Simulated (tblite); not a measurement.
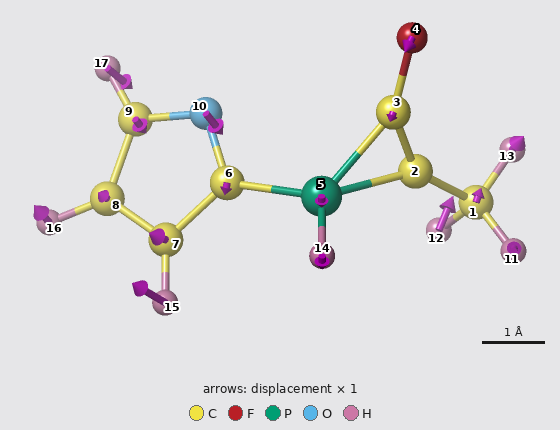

This is a relaxation of C$_{7}$H$_{7}$FOP (charge +1). The starting structure is drawn; purple arrows show the displacements, at their true length. The two geometries are superimposed by the best rigid fit.

A ball-and-stick model, seen face on.

Level of theory: GFN2-xTB geometry optimisation, gas phase in tblite. 

> Atoms of which element are displaced furthest, and by how much?

Hydrogen: up to 0.89 Å, against 0.57 Å for oxygen.

> What happened in the run?

Over 120 geometry steps the energy falls by 10.1 kcal/mol. The largest move after the best rigid fit is that of H15, 0.89 Å. By element the largest moves are H 0.89 Å, O 0.57 Å, C 0.44 Å, F 0.30 Å, P 0.24 Å. Near-neighbour distances that change, for instance: C3–F4 1.352 → 1.297 Å, C1–C2 1.509 → 1.461 Å, C6–O10 1.313 → 1.354 Å, C1–H12 1.129 → 1.090 Å. Bond angles that change, for instance: P5–C6–O10 123.8° → 114.4°, P5–C6–C7 128.4° → 134.9°, C2–P5–C6 116.0° → 122.2°. Among other motions, torsion angles change about P5–C6 by about 30°.
